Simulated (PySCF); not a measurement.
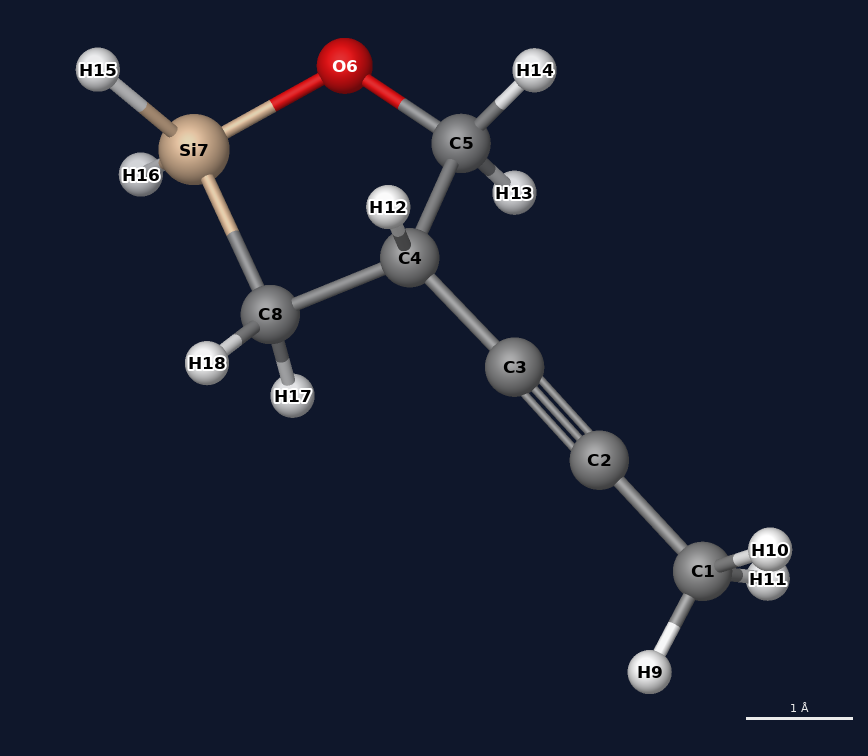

Atoms carry their numbers in the input. The computed structure is the end point of a GFN2-xTB optimisation. No frequency run is at hand to confirm it as a minimum.

What are the angles C1–C2–C3, C2–C1–H10, C2–C1–H11, C4–C5–O6, C4–C8–Si7, C4–C8–H17, C4–C8–H18, C5–C4–H12, C5–O6–Si7, O6–Si7–C8, Si7–C8–H18, C8–C4–H12?

| angle | degrees |
| --- | --- |
| C1–C2–C3 | 179.3 |
| C2–C1–H10 | 110.1 |
| C2–C1–H11 | 109.9 |
| C4–C5–O6 | 109.3 |
| C4–C8–Si7 | 101.4 |
| C4–C8–H17 | 109.5 |
| C4–C8–H18 | 110.9 |
| C5–C4–H12 | 108.0 |
| C5–O6–Si7 | 114.8 |
| O6–Si7–C8 | 94.7 |
| Si7–C8–H18 | 116.4 |
| C8–C4–H12 | 108.7 |

The TDDFT CAM-B3LYP/def2-SVPD run behind this (18 atoms in its input) needed 35 s (wall time) on one thread of AMD EPYC 9R45, with a peak memory of 1.2 GiB. The host was shared with other jobs, which can slow a run.
